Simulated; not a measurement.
The calculation's input:

```
crystal:
  periodic: [false, false, false]
  atoms:
    - {symbol: Al, position_ang: [-0.237523, -0.306063, -0.026021]}
    - {symbol: H, position_ang: [0.956973, 2.188260, 0.640567]}
    - {symbol: C, position_ang: [-0.297877, 0.315588, -1.877421]}
    - {symbol: C, position_ang: [1.325234, -1.167190, 0.770243]}
    - {symbol: H, position_ang: [0.304669, 2.124827, 1.003775]}
    - {symbol: N, position_ang: [-1.709307, -0.159600, 0.958289]}
    - {symbol: H, position_ang: [0.597120, 0.888739, -2.138966]}
    - {symbol: H, position_ang: [-1.167071, 0.947455, -2.079457]}
    - {symbol: H, position_ang: [-0.341192, -0.528310, -2.574368]}
    - {symbol: H, position_ang: [1.248780, -1.251482, 1.857726]}
    - {symbol: H, position_ang: [2.245661, -0.620092, 0.543583]}
    - {symbol: H, position_ang: [1.460199, -2.179833, 0.375139]}
    - {symbol: H, position_ang: [-2.582093, 0.227871, 0.638473]}
    - {symbol: H, position_ang: [-1.803475, -0.480368, 1.908239]}
basis:
  gaussian: {orbitals: def2-TZVPP}
hamiltonian: {xc: pbe0, dispersion: d4}
output: {orbitals: {seedname: orbitals}}
```

Launched as:

```sh
dft run in.yaml --threads 4 --pin off --events-out ev --progress --plain --max-ram 9574MiB
```

The product side of a reaction path; geometry: PBE0-D4/def2-TZVP.

All numbers below come from RKS PBE0-D4/def2-TZVPP.

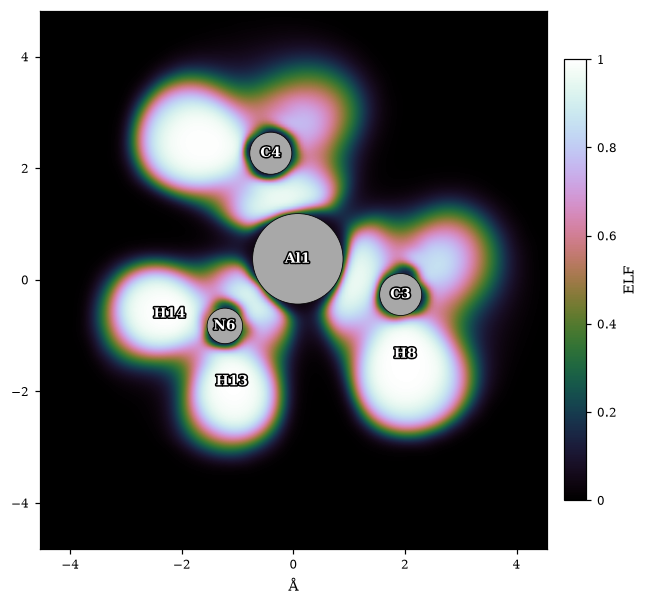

C2H8AlN···H2. ELF on the plane of atoms C4, Al1 and N6. Grey discs cover the atomic cores.

> What does the map show?

The plane passes through Al, C, N and H nuclei. Al–N (1.78 Å): the ELF peaks at about 0.90 in the valence shell of N, 0.7 Å from its nucleus, and is about 0.65 at the midpoint. C–Al (1.95 Å): the ELF peaks at about 0.95 between the atoms, as expected for a polar covalent bond. N–H (1.01 Å): the ELF climbs to about 1 towards the hydrogen, as it does in any bond to H (an ordinary covalent bond to hydrogen). C–H (1.09 Å): the ELF climbs to about 1 towards the hydrogen: an ordinary covalent bond to hydrogen.

Run time: a run of the PBE0-D4/def2-TZVPP calculation behind this (14 atoms in its input) took 2.9 s (wall time) on 4 threads of Arm Neoverse V1. The host was shared with other jobs. The program was a development build.
